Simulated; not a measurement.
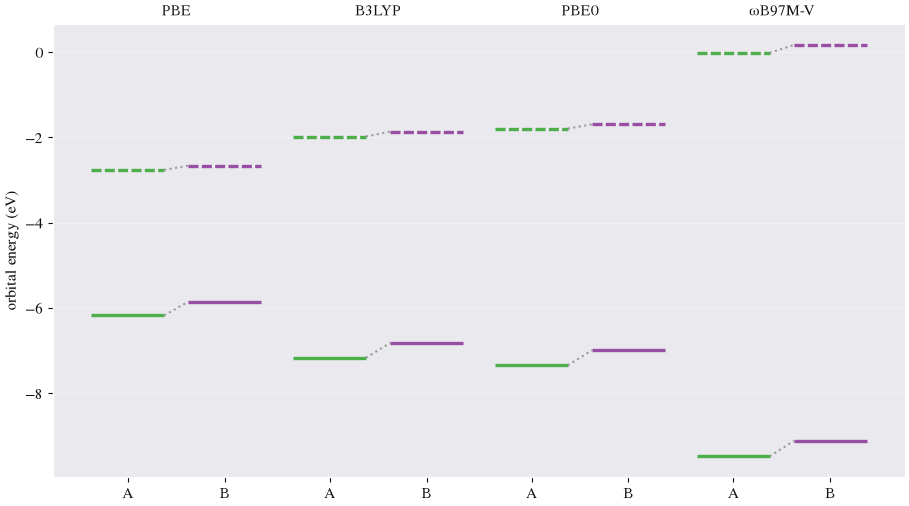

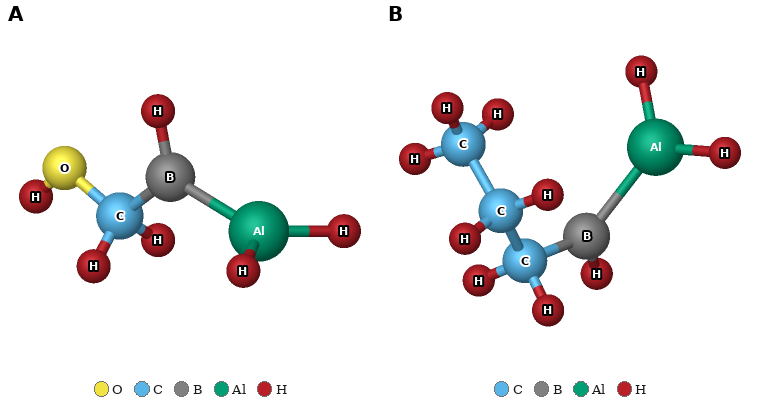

One change: A, CH₆AlBO (SMILES OC[BH][AlH2]), becomes B, C₃H₁₀AlB (SMILES CCC[BH][AlH2]). OH on C is replaced by C₂H₅. HOMO (solid) and LUMO (dashed) computed in def2-TZVPP at PBE0-D4/def2-TZVP geometries, both minima by their frequencies, gas phase. Empty levels above zero depend strongly on the basis.

What does the change do to HOMO and LUMO?

PBE: the HOMO rises by 0.32 eV, the LUMO rises by 0.10 eV, and the separation goes from 3.41 to 3.19 eV. B3LYP: the HOMO rises by 0.35 eV, the LUMO rises by 0.12 eV, and the separation goes from 5.19 to 4.95 eV. PBE0: the HOMO rises by 0.35 eV, the LUMO rises by 0.10 eV, and the separation goes from 5.55 to 5.30 eV. ωB97M-V: the HOMO rises by 0.36 eV, the LUMO rises by 0.19 eV, and the separation goes from 9.46 to 9.28 eV.

Do the functionals agree on the effect?

They agree on the direction for both levels; the HOMO shift lies between 0.32 and 0.36 eV and the LUMO shift between 0.10 and 0.19 eV, while the separations themselves differ by up to 6.1 eV between functionals.

Note: one conformer of each flexible molecule.
